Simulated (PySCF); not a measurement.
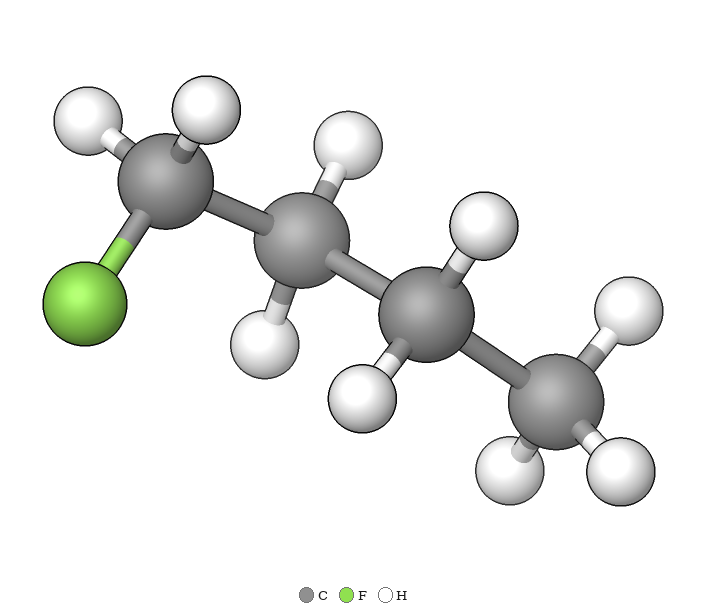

Geometry: a frame of a GFN2-xTB molecular-dynamics simulation, not a minimum. Properties computed with PBE0/pcSseg-1, gas phase (PySCF 2.14.0).

Computed properties:

The species is C₄H₉F (`CCCCF`).
- dipole moment: 1.93 D
- HOMO energy (Kohn–Sham orbital): −8.73 eV
- LUMO energy (Kohn–Sham orbital): 1.54 eV
- HOMO–LUMO gap: 10.26 eV

The PBE0/pcSseg-1 NMR shielding run behind this (14 atoms in its input) took 36 s of wall time on one thread (processor not recorded).
